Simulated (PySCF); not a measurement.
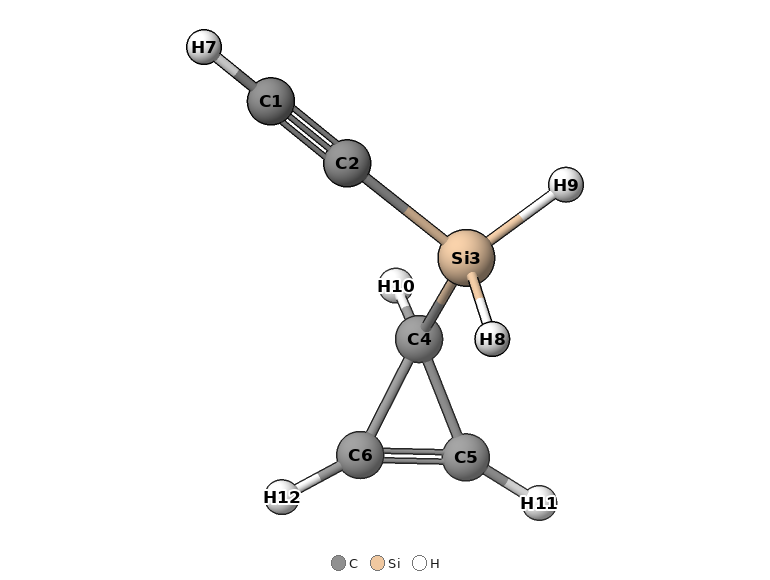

Computed geometry: GFN2-xTB optimisation. No frequency run is at hand to confirm it as a minimum. Level of theory: delta-SCF UKS SCAN, pcX-2 on the ionised atom, pcseg-1 elsewhere, spin-free X2C (PySCF 2.14.0).

Give the core-electron binding energies (to vacuum; p and d levels without spin–orbit splitting) of C1 1s, C2 1s, Si3 1s, Si3 2p, C4 1s, C5 1s.

```json
{"atom": "C1", "level": "1s", "binding energy (eV)": "290.1"}
{"atom": "C2", "level": "1s", "binding energy (eV)": "290.0"}
{"atom": "Si3", "level": "1s", "binding energy (eV)": "1846.4"}
{"atom": "Si3", "level": "2p", "binding energy (eV)": "106.8"}
{"atom": "C4", "level": "1s", "binding energy (eV)": "290.6"}
{"atom": "C5", "level": "1s", "binding energy (eV)": "290.8"}
```

The geometry is semi-empirical. Around Si such bond lengths and angles can be off by a tenth of an ångström or more and by several degrees, and values that hang on the shape move with them.

Cost: the PySCF run behind this (12 atoms in its input) needed 48 s on one thread of Arm Neoverse V2, with a peak memory of 0.46 GiB. The host was shared with other jobs.
